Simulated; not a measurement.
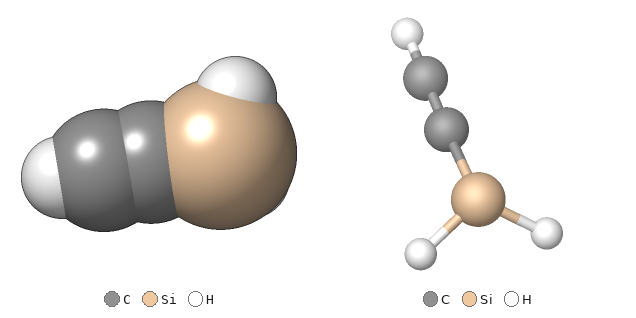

Both panels show the same species.

State: neutral, doublet. The geometry was computed by an optimisation with PBE-D4/def2-SVP. No frequency run is at hand to confirm it as a minimum.

**What is the molecular formula?**

C2H3Si, 6 atoms: 2 carbon, 3 hydrogen and 1 silicon.

**How many atoms are distinct by symmetry?**

5: 1 C, 1 C, 1 Si, 2 H, 1 H.

**How many bonds of each kind are drawn?**

2 Si–H, 1 C–C, 1 C–Si, 1 C–H. Sticks follow a distance rule.

**Give the symmetry (Schoenflies symbol).**

Cs.

Run time: the calculation behind this (6 atoms in its input) took 14 s (wall time) on 2 threads of Arm Neoverse V1. The host was shared, so the time is rough. The program was a development build.
